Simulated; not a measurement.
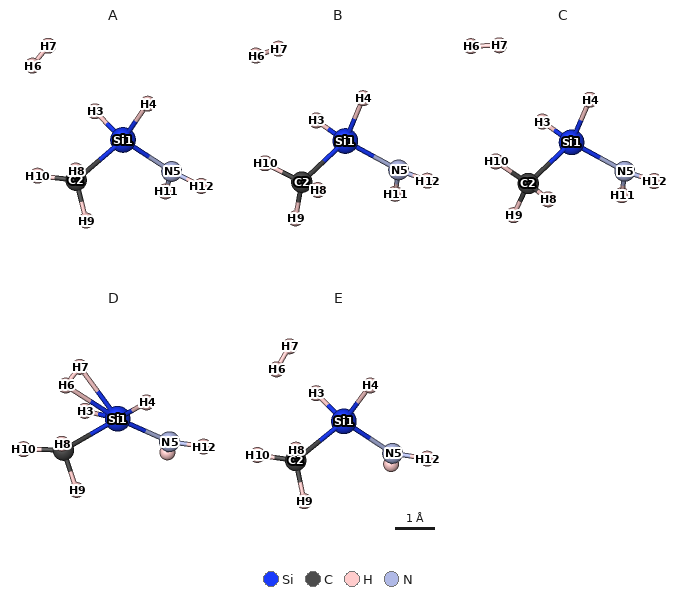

5 geometries from one relaxation of CH9NSi (started from a transition state, displaced along its imaginary mode), in shuffled order. A ball-and-stick model, seen at a tilt.

Computed with an electronic-structure code, RKS PBE0-D4/def2-TZVP. Set-up: force threshold 0.005 eV/Å; at most 200 steps.

Q: Order the frames from highest to lowest energy.

A: D, E, A, B, C. They are steps 0, 4, 9, 20, 38, at +227.6 kJ/mol, +25.2 kJ/mol, +6.88 kJ/mol, +1.79 kJ/mol relative to the last. The atom that moves furthest after the best rigid fit is H6 (1.90 Å). By element the largest moves are H 1.90 Å, C 0.61 Å, N 0.37 Å, Si 0.24 Å. Some distances before and after: Si1–H6 1.832 → 3.831 Å, Si1–H7 1.775 → 3.392 Å, Si1–C2 1.960 → 1.871 Å, H6–H7 0.683 → 0.747 Å. Bonds break, among them: Si1–H7 (1.78 → 3.39 Å). Bond angles that change, for instance: H3–Si1–H4 154.6° → 109.7°, C2–Si1–N5 134.6° → 116.4°, Si1–C2–H9 95.9° → 111.1°. After 35 accepted moves (38 points after the start) the energy has fallen by 227.6 kJ/mol. The largest force component goes from 4.7 to 0.0027 eV/Å. The line search rejected the trial steps at points 23, 26, 28 of the run. The forces were under the threshold at step 27, but the run went on from there.

Time and hardware: the PBE0-D4/def2-TZVP run behind this (12 atoms in its input) took 60 s on 4 threads of Arm Neoverse V1. The command was `dft run in.yaml --threads 4 --pin off --events-out ev --progress --plain --max-ram 9574MiB`. The host was shared, and the program was a development build.
